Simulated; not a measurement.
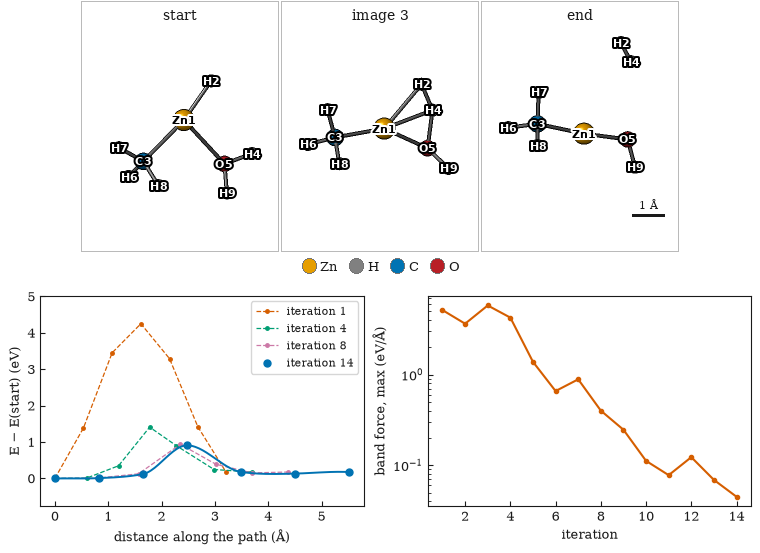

NEB run on CH₆OZn, made up at the start of CH₄Zn and H₂O. Images are numbered from 0 (start) to 6 (end). The plot follows the band through its iterations. Style: ball-and-stick. Shown at a tilt.

Level of theory: RKS PBE0-D4/def2-SVP. Settings: 5 movable images; climbing image.

**Did the band converge, and can the barrier be trusted?**

The run is converged, with reservations. The band converged in 14 iterations. The largest component of the band force went from 5.2 to 0.045 eV/Å. The climbing image converged on the top of the path. The largest force component is 0.36 eV/Å at the start and 0.39 eV/Å at the end; unless such forces sit on atoms held in place, that end is no minimum, and the barrier measured from it can be far off. The first iteration put the highest image at 4.25 eV. Relative to the start the highest point is image 3 at +0.91 eV and the end lies at +0.18 eV, but the profile dips to +0.13 eV at image 5 on the way, so an end point isn't at the bottom of its valley along this path.

Run time: a run of the calculation behind this (9 atoms in its input) needed 2 min (wall time) on 4 threads of Arm Neoverse V1. The command was `dft run in.yaml --threads 4 --pin off --events-out ev --progress --plain --max-ram 9574MiB`. The host was shared, and the program was a development build.
